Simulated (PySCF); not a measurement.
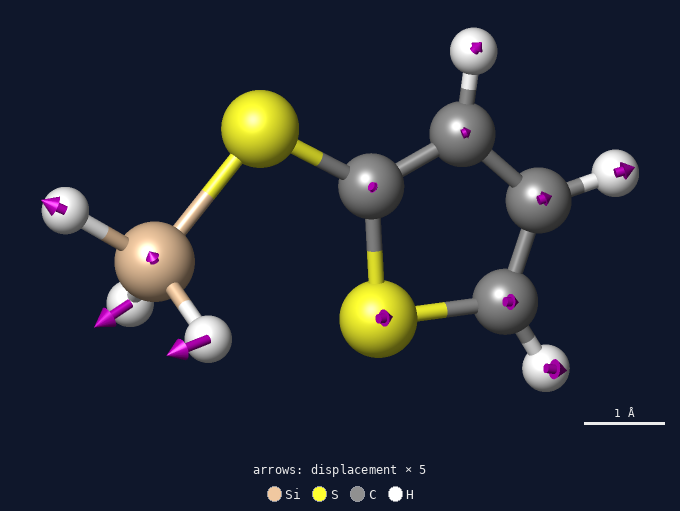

This is a relaxation of C4H6S2Si. The starting structure is drawn; purple arrows show the displacements, 5 times their true length. The two geometries are superimposed by the best rigid fit.

A ball-and-stick model, seen at a tilt.

The start comes from GFN2-xTB.

Theory: PBE0-D3(BJ)/def2-SVP geometry optimisation, gas phase in PySCF 2.14.0, density-fitted response routines. 

Q: Atoms of which element are displaced furthest, and by how much?

A: Hydrogen: up to 0.13 Å, against 0.05 Å for sulfur.

Q: Describe the change and its energy.

A: The energy falls by 9.56 kJ/mol in 5 geometry steps. The largest force component goes from 0.71 to 0.012 eV/Å. An H atom moves most after the best rigid fit: 0.13 Å. By element the largest moves are H 0.13 Å, S 0.05 Å, C 0.04 Å, Si 0.03 Å. Among the contacts that change: S–Si 3.259 → 3.328 Å, H–Si 1.452 → 1.489 Å, C–H 1.071 → 1.089 Å, C–C 1.355 → 1.368 Å. Bond angles that change, for instance: S–Si–H 107.6° → 111.5°, H–Si–H 112.3° → 109.4°, H–Si–H 113.7° → 110.9°. The run took roughly 50 core-seconds on a shared host.
